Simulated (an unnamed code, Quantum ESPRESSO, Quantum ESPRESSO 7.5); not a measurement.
# Hf(0001), 4 layers, one monolayer of F on fcc sites: capacitance across a vacuum gap

Wanted: the capacitance of Hf(0001), 4 layers, one monolayer of F on fcc sites by the effective screening medium.

Main program and level: Quantum ESPRESSO 7.5; plane-wave DFT, PBE, GBRV ultrasoft pseudopotentials (geometry by the unnamed code with PAW datasets; geometry under PBE).

**1. The structure**

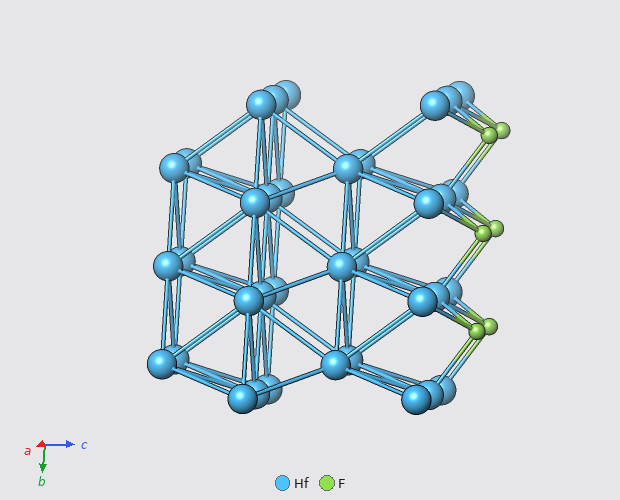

The starting structure, seen from the side, with the c axis across the page (hafnium blue, fluorine green). 2×3×1 cells are drawn. Some periodic images of atoms are drawn too.

The cell holds 5 atoms: 4 Hf and 1 F. Cell: a = 3.200 Å, b = 3.200 Å, c = 25.594 Å, α = 90.0°, β = 90.0°, γ = 60.0°. It derives from Hf. Vacuum lies along c.

This run has no spin polarisation although its electron count is odd. A spin-polarised state was not tried and may lie lower.

**2. Geometry from the unnamed code**

The geometry comes first, from a plane-wave PAW code, so that the later runs on this slab share one structure.

input.yaml

```yaml
crystal:
  lattice:
    - [3.2, 0.0, 0.0]
    - [1.6, 2.7712812921, 0.0]
    - [0.0, 0.0, 25.5936]
  atoms:
    - { symbol: Hf, position: [0.6666666667, 0.6666666667, 0.3047636909] }
    - { symbol: Hf, position: [0.0, 0.0, 0.4036634159] }
    - { symbol: Hf, position: [0.6666666667, 0.6666666667, 0.5025631408] }
    - { symbol: Hf, position: [0.0, 0.0, 0.6014628657] }
    - { symbol: F, position: [0.3333333333, 0.3333333333, 0.6562904148] }
kpoints:
  mp_grid: { grid: [12, 12, 1] }
hamiltonian:
  xc: pbe
scf:
  occupations: { method: fermi_dirac, width: 0.1 }
  convergence: { dr2_threshold: 1.0e-08 }
efield:
  axis: 3
  dipole_correction: true
  ramp_position: 0.97
  ramp_width: 0.04
relax:
  f_tol: 0.01
  constraints: [{ sites: [0, 1] }]
output:
  write_potential: true
  write_density: true
  volumetric_format: npy
```

Command:

```
$ dft run input.yaml --threads 4 --pin off --max-ram 8192MiB --backend cpu --events-out ev --progress --plain --runs-dir out
```

Numbers of over 12 decimals in the logs are rounded to 6 here.

The program printed:

```text
Engine: dft, aarch64-unknown-linux-gnu
Pseudopotentials: kind: paw
Pseudopotential: Hf, paw, valence charge 26, recommended cutoff 420 eV (normal), Hf.paw
Pseudopotential: F, paw, valence charge 7, recommended cutoff 420 eV (normal), F.paw
Functional definition: PBE
  parameter kappa = 0.804
  parameter beta = 0.066725
  exchange = pbe_x(kappa = kappa, mu = beta*pi^2/3)
  correlation = pbe_c(beta = beta)
Crystal: 5 atoms, lattice volume = 226.967 Å³
Basis set: ecut = 420 eV, 4501 PW (Γ), exchange–correlation on 48×48×360 points (8 copies of the dense FFT grid, shifted against one another)
Bands: 67, of which v1, the nominal top of the filled ones, is band 56 counted from 1 (55 counted from 0)
Symmetry: 6 space group operations
Space group: P3m1 (ITA 156), of the structure as read, at distance tolerance 6.1e-5 Å
k-points: 19 of 144 (time reversal used)
Non-local potential: Hf, projectors of the file, l = 0: 3, l = 1: 2, l = 2: 2, l = 3: 3
Non-local potential: F, projectors of the file, l = 0: 2, l = 1: 2, l = 2: 1
PAW form: soft (Blöchl's): semilocal exchange-correlation on the pseudo side does not see the compensation charge
PAW one-centre angular grid: Hf, 590 points (default); XC on 64 Gauss nodes
PAW one-centre angular grid: F, 110 points (default); XC on 64 Gauss nodes
Initial density: superposition of atomic densities (neutral atoms: chi_scale 0, normalization atom), corrected by the library's trained network
Initial wavefunctions: pseudopotential atomic-orbital guess
Functional: x = pbe(κ = 0.804, μ = 0.219515), c = pbe(β = 0.066725)
SCF iter   1: F=—  HF=-63694.382621 eV  |F-HF|=—  |Δ(HF+E_count)|=         —  Δρ=5.96e-3  dr2=1.58e0  ethr=1.77e-3  p=0.011 e·Å  D=8.83e-3 V/Å  ΔV_dip=-0.23 eV  dr2_dipole=1.97e-1  V_vac-E_F(+/−)=4.24/4.47 eV  ⟨swp⟩=5.5  Hψ=4180  notcnv=0  defer=6
efield: sawtooth ramp at fractional position 0.9700 (set: `efield.ramp_position`, or a place that a band, a saddle search or an elastic batch's reference lends), width 0.0400; the density the first Hamiltonian is built on has a dipole p = 0.011 e·Å; the dipole correction subtracts the counter field D = 8.83e-3 V/Å, which shifts the + side's vacuum level by -0.23 eV against the − side's; the planar-averaged density in the ramp window peaks in size at 5.5e-5 e/Å³
preconditioner: auto → LDOS  [metal: Δε(μ)=0.038 eV  Ē_g=17.278 eV  σ=0.100 eV  W_gap=0.09  n_scr=60 (ndim 8)  ℏωp=25.0 eV  f_vac=0.541  D(μ)=4.86/eV (n_scr^D=16)  β→1.0]
SCF iter   2: F=—  HF=-63694.338493 eV  |F-HF|=—  |Δ(HF+E_count)|=   4.41e-2  Δρ=2.08e-3  dr2=4.24e-2  ethr=1.43e-3  p=0.016 e·Å  D=1.29e-2 V/Å  ΔV_dip=-0.33 eV  dr2_dipole=1.32e-3  V_vac-E_F(+/−)=4.01/4.34 eV  ⟨swp⟩=2.1  Hψ=1643  notcnv=0  defer=15
SCF iter   3: F=—  HF=-63694.335703 eV  |F-HF|=—  |Δ(HF+E_count)|=   2.79e-3  Δρ=1.51e-3  dr2=1.78e-2  ethr=3.82e-5  p=0.002 e·Å  D=1.84e-3 V/Å  ΔV_dip=-0.05 eV  dr2_dipole=6.17e-4  V_vac-E_F(+/−)=4.33/4.38 eV  ⟨swp⟩=2.2  Hψ=2451  notcnv=0  defer=15
SCF iter   4: F=—  HF=-63694.333702 eV  |F-HF|=—  |Δ(HF+E_count)|=   2.00e-3  Δρ=4.08e-4  dr2=1.33e-3  ethr=1.60e-5  p=0.006 e·Å  D=4.48e-3 V/Å  ΔV_dip=-0.11 eV  dr2_dipole=1.37e-5  V_vac-E_F(+/−)=4.25/4.37 eV  ⟨swp⟩=2.0  Hψ=2136  notcnv=0  defer=14
SCF iter   5: F=—  HF=-63694.333702 eV  |F-HF|=—  |Δ(HF+E_count)|=   5.61e-7  Δρ=2.22e-4  dr2=8.46e-5  ethr=1.20e-6  p=0.007 e·Å  D=5.56e-3 V/Å  ΔV_dip=-0.14 eV  dr2_dipole=9.97e-7  V_vac-E_F(+/−)=4.22/4.37 eV  ⟨swp⟩=2.0  Hψ=2179  notcnv=0  defer=14
SCF iter   6: F=—  HF=-63694.333702 eV  |F-HF|=—  |Δ(HF+E_count)|=   2.37e-7  Δρ=6.46e-5  dr2=7.99e-6  ethr=7.62e-8  p=0.007 e·Å  D=5.73e-3 V/Å  ΔV_dip=-0.15 eV  dr2_dipole=1.07e-7  V_vac-E_F(+/−)=4.22/4.37 eV  ⟨swp⟩=3.0  Hψ=2300  notcnv=0  defer=14
SCF iter   7: F=—  HF=-63694.333573 eV  |F-HF|=—  |Δ(HF+E_count)|=   1.29e-4  Δρ=2.74e-5  dr2=1.55e-6  ethr=7.20e-9  p=0.007 e·Å  D=5.75e-3 V/Å  ΔV_dip=-0.15 eV  dr2_dipole=2.14e-7  V_vac-E_F(+/−)=4.22/4.37 eV  ⟨swp⟩=2.3  Hψ=2261  notcnv=0  defer=14
SCF iter   8: F=—  HF=-63694.333576 eV  |F-HF|=—  |Δ(HF+E_count)|=   3.27e-6  Δρ=1.08e-5  dr2=3.32e-7  ethr=1.40e-9  p=0.007 e·Å  D=5.78e-3 V/Å  ΔV_dip=-0.15 eV  dr2_dipole=1.59e-8  V_vac-E_F(+/−)=4.22/4.37 eV  ⟨swp⟩=2.2  Hψ=2326  notcnv=0  defer=14
SCF iter   9: F=—  HF=-63694.333577 eV  |F-HF|=—  |Δ(HF+E_count)|=   6.26e-7  Δρ=3.93e-6  dr2=4.43e-8  ethr=2.99e-10  p=0.007 e·Å  D=5.79e-3 V/Å  ΔV_dip=-0.15 eV  dr2_dipole=4.85e-11  V_vac-E_F(+/−)=4.22/4.37 eV  ⟨swp⟩=2.1  Hψ=2370  notcnv=0  defer=14
SCF iter  10: F=—  HF=-63694.333577 eV  |F-HF|=—  |Δ(HF+E_count)|=   1.43e-7  Δρ=1.57e-6  dr2=1.24e-8  ethr=9.01e-12  p=0.007 e·Å  D=5.80e-3 V/Å  ΔV_dip=-0.15 eV  dr2_dipole=1.43e-9  V_vac-E_F(+/−)=4.22/4.37 eV  ⟨swp⟩=9.9  Hψ=10003  notcnv=0
SCF iter  11: F=-63694.333577 eV  HF=-63694.333577 eV  |F-HF|=6.90e-9  |Δ(HF+E_count)|=   2.72e-8  Δρ=6.14e-7  dr2=3.65e-9  ethr=9.01e-12  p=0.007 e·Å  D=5.80e-3 V/Å  ΔV_dip=-0.15 eV  dr2_dipole=5.38e-10  V_vac-E_F(+/−)=4.22/4.37 eV  ⟨swp⟩=9.0  Hψ=8704  notcnv=0
SCF 1 converged in 11 iterations: F = -63694.333577 eV  dr2 = 3.65e-9
  greatest PAW one-centre occupation: 0.999 electrons in one spin orbital (limit 2), on the Hf atom at site 0 (counted from 0), in its partial waves of l = 0
relax step   1: F+E_penalty+E_count = -63694.33357694 eV  Δ(F+E_penalty+E_count) = +0.000e0 eV  max|allowed force component| = 8.753e-1 eV/Å  Δτ_max = 0.0000 Å  (11 SCF iters, accepted)
Initial density: handed on by an earlier stage of this run
Initial wavefunctions: those handed on with the density
iter 1 solved again at ethr=1.52e-3 eV; its pass at ethr=3.10e-3 eV (dr2=1.69e0 eV) is discarded
SCF iter   1: F=—  HF=-63694.460541 eV  |F-HF|=—  |Δ(HF+E_count)|=         —  Δρ=9.26e-3  dr2=1.71e0  ethr=1.52e-3  p=0.007 e·Å  D=5.80e-3 V/Å  ΔV_dip=-0.15 eV  dr2_dipole=1.19e-1  V_vac-E_F(+/−)=4.19/4.34 eV  ⟨swp⟩=1.1  Hψ=4219  notcnv=0  defer=9
efield: sawtooth ramp at fractional position 0.9700 (set: `efield.ramp_position`, or a place that a band, a saddle search or an elastic batch's reference lends), width 0.0400; the density the first Hamiltonian is built on has a dipole p = 0.007 e·Å; the dipole correction subtracts the counter field D = 5.80e-3 V/Å, which shifts the + side's vacuum level by -0.15 eV against the − side's; the planar-averaged density in the ramp window peaks in size at 1.1e-6 e/Å³
preconditioner: auto → LDOS  [metal: Δε(μ)=0.027 eV  Ē_g=17.302 eV  σ=0.100 eV  W_gap=0.07  n_scr=60 (ndim 8)  ℏωp=25.0 eV  f_vac=0.546  D(μ)=4.67/eV (n_scr^D=14)  β→1.0]
[...]
SCF iter   6: F=—  HF=-63694.401578 eV  |F-HF|=—  |Δ(HF+E_count)|=   4.11e-5  Δρ=5.10e-5  dr2=7.71e-6  ethr=1.69e-7  p=0.026 e·Å  D=2.05e-2 V/Å  ΔV_dip=-0.53 eV  dr2_dipole=7.32e-8  V_vac-E_F(+/−)=3.85/4.37 eV  ⟨swp⟩=2.0  Hψ=2266  notcnv=0  defer=14
SCF iter   7: F=—  HF=-63694.401483 eV  |F-HF|=—  |Δ(HF+E_count)|=   9.51e-5  Δρ=1.68e-5  dr2=6.93e-7  ethr=6.95e-9  p=0.026 e·Å  D=2.05e-2 V/Å  ΔV_dip=-0.52 eV  dr2_dipole=2.74e-8  V_vac-E_F(+/−)=3.85/4.37 eV  ⟨swp⟩=2.8  Hψ=2069  notcnv=0  defer=14
SCF iter   8: F=—  HF=-63694.401483 eV  |F-HF|=—  |Δ(HF+E_count)|=   6.73e-7  Δρ=8.36e-6  dr2=1.53e-7  ethr=6.24e-10  p=0.026 e·Å  D=2.05e-2 V/Å  ΔV_dip=-0.52 eV  dr2_dipole=1.16e-8  V_vac-E_F(+/−)=3.85/4.37 eV  ⟨swp⟩=2.0  Hψ=2199  notcnv=0  defer=14
SCF iter   9: F=—  HF=-63694.401483 eV  |F-HF|=—  |Δ(HF+E_count)|=   5.84e-8  Δρ=2.75e-6  dr2=2.72e-8  ethr=1.38e-10  p=0.026 e·Å  D=2.05e-2 V/Å  ΔV_dip=-0.52 eV  dr2_dipole=2.26e-9  V_vac-E_F(+/−)=3.85/4.37 eV  ⟨swp⟩=2.6  Hψ=2017  notcnv=0  defer=14
SCF iter  10: F=-63694.401483 eV  HF=-63694.401483 eV  |F-HF|=8.80e-10  |Δ(HF+E_count)|=   3.33e-8  Δρ=9.54e-7  dr2=8.22e-9  ethr=9.01e-12  p=0.026 e·Å  D=2.05e-2 V/Å  ΔV_dip=-0.52 eV  dr2_dipole=2.47e-9  V_vac-E_F(+/−)=3.85/4.37 eV  ⟨swp⟩=10.1  Hψ=9817  notcnv=0
SCF 3 converged in 10 iterations: F = -63694.401483 eV  dr2 = 8.22e-9
relax step   3: F+E_penalty+E_count = -63694.40148349 eV  Δ(F+E_penalty+E_count) = -6.791e-2 eV  max|allowed force component| = 1.846e-1 eV/Å  Δτ_max = 0.0954 Å  (10 SCF iters, accepted)
[...]
relax step   4: F+E_penalty+E_count = -63694.40351667 eV  Δ(F+E_penalty+E_count) = -2.033e-3 eV  max|allowed force component| = 2.727e-2 eV/Å  Δτ_max = 0.0222 Å  (8 SCF iters, accepted)
SCF iter   1: F=—  HF=-63694.403721 eV  |F-HF|=—  |Δ(HF+E_count)|=         —  Δρ=2.36e-4  dr2=5.33e-4  ethr=1.51e-5  p=0.025 e·Å  D=2.01e-2 V/Å  ΔV_dip=-0.51 eV  dr2_dipole=7.82e-5  V_vac-E_F(+/−)=3.86/4.37 eV  ⟨swp⟩=2.0  Hψ=1796  notcnv=0  defer=14
efield: sawtooth ramp at fractional position 0.9700 (set: `efield.ramp_position`, or a place that a band, a saddle search or an elastic batch's reference lends), width 0.0400; the density the first Hamiltonian is built on has a dipole p = 0.025 e·Å; the dipole correction subtracts the counter field D = 2.01e-2 V/Å, which shifts the + side's vacuum level by -0.51 eV against the − side's; the planar-averaged density in the ramp window peaks in size at 7.2e-7 e/Å³
preconditioner: auto → LDOS  [metal: Δε(μ)=0.027 eV  Ē_g=17.287 eV  σ=0.100 eV  W_gap=0.07  n_scr=60 (ndim 8)  ℏωp=25.0 eV  f_vac=0.543  D(μ)=4.78/eV (n_scr^D=14)  β→1.0]
SCF iter   2: F=—  HF=-63694.403702 eV  |F-HF|=—  |Δ(HF+E_count)|=   1.87e-5  Δρ=1.03e-4  dr2=8.51e-5  ethr=4.81e-7  p=0.025 e·Å  D=1.98e-2 V/Å  ΔV_dip=-0.51 eV  dr2_dipole=2.56e-8  V_vac-E_F(+/−)=3.87/4.37 eV  ⟨swp⟩=2.0  Hψ=1671  notcnv=0  defer=14
SCF iter   3: F=—  HF=-63694.403723 eV  |F-HF|=—  |Δ(HF+E_count)|=   2.11e-5  Δρ=5.15e-5  dr2=1.36e-5  ethr=7.67e-8  p=0.025 e·Å  D=2.03e-2 V/Å  ΔV_dip=-0.52 eV  dr2_dipole=1.58e-7  V_vac-E_F(+/−)=3.85/4.37 eV  ⟨swp⟩=2.0  Hψ=2244  notcnv=0  defer=14
SCF iter   4: F=—  HF=-63694.403728 eV  |F-HF|=—  |Δ(HF+E_count)|=   4.55e-6  Δρ=9.95e-6  dr2=5.49e-7  ethr=1.23e-8  p=0.025 e·Å  D=2.02e-2 V/Å  ΔV_dip=-0.52 eV  dr2_dipole=3.35e-8  V_vac-E_F(+/−)=3.86/4.37 eV  ⟨swp⟩=2.0  Hψ=2236  notcnv=0  defer=14
SCF iter   5: F=—  HF=-63694.403580 eV  |F-HF|=—  |Δ(HF+E_count)|=   1.48e-4  Δρ=7.14e-6  dr2=7.33e-8  ethr=4.95e-10  p=0.025 e·Å  D=2.02e-2 V/Å  ΔV_dip=-0.52 eV  dr2_dipole=1.29e-9  V_vac-E_F(+/−)=3.86/4.37 eV  ⟨swp⟩=3.0  Hψ=2094  notcnv=0  defer=14
SCF iter   6: F=—  HF=-63694.403580 eV  |F-HF|=—  |Δ(HF+E_count)|=   2.71e-8  Δρ=2.11e-6  dr2=1.08e-8  ethr=9.01e-12  p=0.025 e·Å  D=2.02e-2 V/Å  ΔV_dip=-0.52 eV  dr2_dipole=1.03e-9  V_vac-E_F(+/−)=3.86/4.37 eV  ⟨swp⟩=11.7  Hψ=10514  notcnv=0
SCF iter   7: F=-63694.403580 eV  HF=-63694.403580 eV  |F-HF|=4.40e-9  |Δ(HF+E_count)|=   1.51e-8  Δρ=5.43e-7  dr2=7.42e-10  ethr=9.01e-12  p=0.025 e·Å  D=2.02e-2 V/Å  ΔV_dip=-0.52 eV  dr2_dipole=2.56e-11  V_vac-E_F(+/−)=3.86/4.37 eV  ⟨swp⟩=9.8  Hψ=8899  notcnv=0
SCF 5 converged in 7 iterations: F = -63694.403580 eV  dr2 = 7.42e-10
relax step   5: F+E_penalty+E_count = -63694.40357979 eV  Δ(F+E_penalty+E_count) = -6.312e-5 eV  max|allowed force component| = 5.551e-4 eV/Å  Δτ_max = 0.0047 Å  (7 SCF iters, accepted)
NSCF: frozen V_eff on 19 k-points
the band table was solved once a step of the walk had ended and its energy, with any forces and stress, was formed, with the checks that follow a solve (5473 applications of the Hamiltonian). They found nothing against the state; the energy, forces and stress were not computed again (output.eigenvalues in the input reference)
WARN: The output density's exchange-correlation potential varies sharply where the density is thin. Do not read a vacuum level from v_tot or v_xc, or from such a field of the output density. On a cell that repeats whose density bears no net charge and no dipole along the vacuum's axis use v_es (v_loc + v_h of the components); under efield.dipole_correction with no amplitude use v_es + v_field, which holds any externa [...]
SCF converged after 7 iterations
Free energy (F): -63694.403580 eV
Harris-Foulkes:  -63694.403580 eV  (|F-HF|=4.40e-9)
Internal energy: -63694.249946 eV  (E = F + TS)
E sigma→0 (E₀):  -63694.326763 eV
Entropy (-TS):   -0.153633 eV (-30.727 meV/atom)
Fermi energy:    5.880431 eV
Dipole field:    D = 0.020161 V/Å  (p = 0.025288 e·Å, saw-weighted, corrected)
Work function:   Φ+ = 3.8574 eV   Φ− = 4.3734 eV
Levels:          The Fermi level and band energies are counted from a zero that moves with the ramp; work functions are not
--- Per-component energies (eV) ---
  E_band       = -1382.831119
  E_kinetic    = 1898.070636
  E_local      = -206790.016131  (includes V_loc(G=0)·N_el)
  E_nonlocal   = -4904.490216
  E_hartree    = 101975.460265
  E_xc         = -1277.895835
  E_vxc        = -1163.922454  (∫ρ·V_xc dr)
  E_paw        = -27910.139096  (= ΣΔE_a)
  E_vpaw       = 5625.279023  (= ΣTr[D̂ρ^β])
  E_aug_tail   = 0.002064  (compensation charges beyond the density's cutoff)
  E_efield     = 0.000255  (sawtooth field / dipole correction)
  E_vefield    = 1.328808  (∫n·V_field dr)
  E_ewald      = 73314.758112
  E_smearing   = -0.153633  (= −TS)
  E_closure    = -0.000000  (closes the sum)
  Σ components = -63694.403580   (vs F -63694.403580, Δ=0.00e0)
--- Forces (eV/Å), atoms counted from 1 ---
  atom   1  Hf    -0.00000000     0.00000000     0.64291588
  atom   2  Hf    -0.00000000    -0.00000000    -0.64331306
  atom   3  Hf     0.00000000     0.00000000    -0.00000503
  atom   4  Hf     0.00000000    -0.00000000    -0.00015047
  atom   5  F     -0.00000000     0.00000000     0.00055505
  max |Σ_I F_I| component: 2.38e-6 eV/Å
--- Band table (eV; the first three rows and the last of 19) ---
  k-point 0: bands = [... 52 lower, 5.7127, 6.0974, 6.5673, 6.9151, 6.9151, 7.0712, 7.0712, 7.2029, ... 7 higher]
  k-point 1: bands = [... 52 lower, 5.6035, 5.9697, 6.4415, 6.6685, 6.7777, 7.0498, 7.2111, 7.2522, ... 7 higher]
  k-point 2: bands = [... 52 lower, 5.2289, 5.6551, 5.9319, 6.2202, 6.5418, 6.9370, 7.2815, 7.3742, ... 7 higher]
  k-point 18: bands = [... 52 lower, 4.5981, 4.8380, 4.9116, 5.7307, 5.8425, 6.0486, 6.2938, 7.5371, ... 7 higher]
--- Relaxed structure (5 steps of the walk, 4 accepted, 0 SCFs on fresh bases) ---
  F+E_penalty+E_count = -63694.40357979 eV   max|allowed force component| = 5.551e-4 eV/Å
  atoms:
    - { symbol: Hf, position: [0.666667, 0.666667, 0.3047636909] }
    - { symbol: Hf, position: [-1.8503717077624465e-17, -1.850371707762447e-17, 0.403663] }
    - { symbol: Hf, position: [0.666667, 0.666667, 0.507169] }
    - { symbol: Hf, position: [-1.850371707762447e-17, -1.8503717077624456e-17, 0.601269] }
    - { symbol: F, position: [0.333333, 0.333333, 0.653890] }
```

Run time: 41 s. Hardware: 4 threads of Arm Neoverse V1, shared host; peak memory 0.72 GiB; 2.6 min of CPU time.

Relaxation path:

```
step  energy less that of the first step (eV)  largest force component (eV/Å)
   1                                   0.0000                          0.8753
   2                                   0.0078                          1.2675
   3                                  -0.0679                          0.1846
   4                                  -0.0699                          0.0273
   5                                  -0.0700                          0.0006
```

Relaxation step 2 was tried and not accepted.

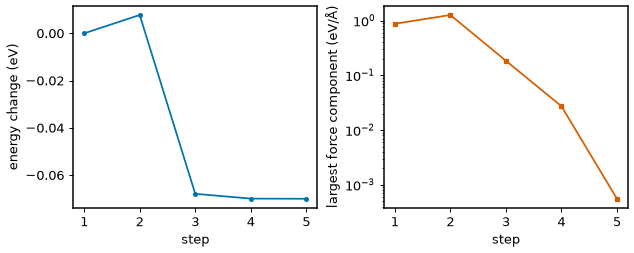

Energy and largest force along the relaxation.

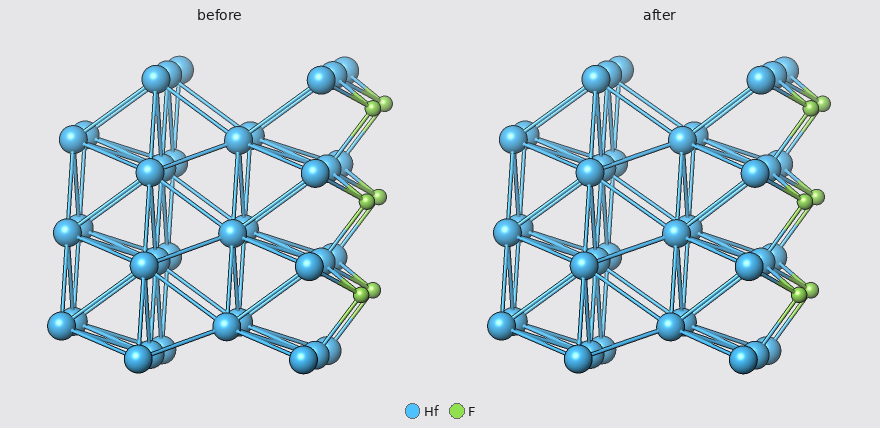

Before and after, at one scale.

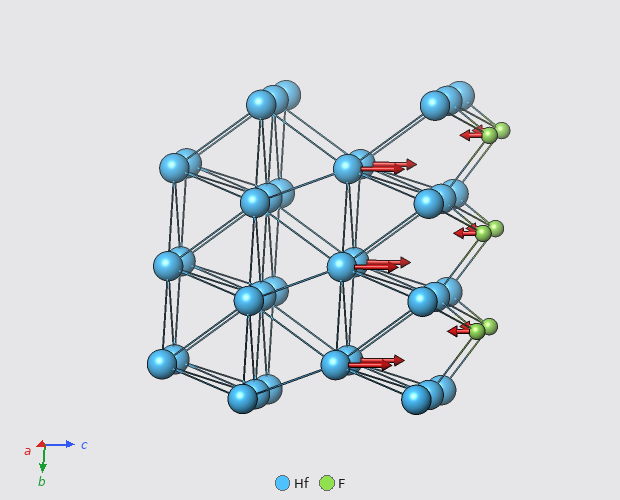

Displacements in the relaxation, exaggerated; the longest in the cell stands for 0.12 Å. 2×3×1 cells are drawn. Some periodic images of atoms are drawn too.

The atoms that moved most (Å):

```
atom     dx     dy      dz  length
 Hf3  0.000  0.000   0.118   0.118
  F5  0.000  0.000  -0.061   0.061
```

The relaxed structure:

```xyz
5
Lattice="3.2000 0.0000 0.0000 1.6000 2.7713 0.0000 0.0000 0.0000 25.5936" Properties=species:S:1:pos:R:3
Hf    3.2000    1.8475    7.8000
Hf    0.0000    0.0000   10.3312
Hf    3.2000    1.8475   12.9803
Hf    0.0000    0.0000   15.3886
F     1.6000    0.9238   16.7354
```

The relaxation lowers the energy by 14 meV an atom. Held were the atoms numbered 1 and 2; the forces quoted are those on the free ones.

Numbers from this step:

| Quantity | Value |
| --- | --- |
| free energy | -63694.4036 eV |
| energy at zero smearing | -63694.3268 eV |
| smearing term TS | 0.1536 eV |
| Fermi energy | 5.880 eV |
| symmetry operations | 6 |
| work function of the upper face | 3.857 eV |
| work function of the lower face | 4.373 eV |
| dipole along the normal | 0.02529 e·Å |

[end of part 1 of 5]

[Logs are printed without paths, hosts, clocks, repeated set-up lines and the standing remarks that a program may print on its own settings, such as how far it seeks lower states.]

[Hosts, paths, dates, database ids (printed as entryN), source tags and the programs' standing remarks are cut or masked in the printed files.]

[Maps of the electrostatic potential energy from the unnamed code leave out the sawtooth potential of an applied field or a dipole correction, so their vacuum need not be flat; planar profiles and work functions include it.]
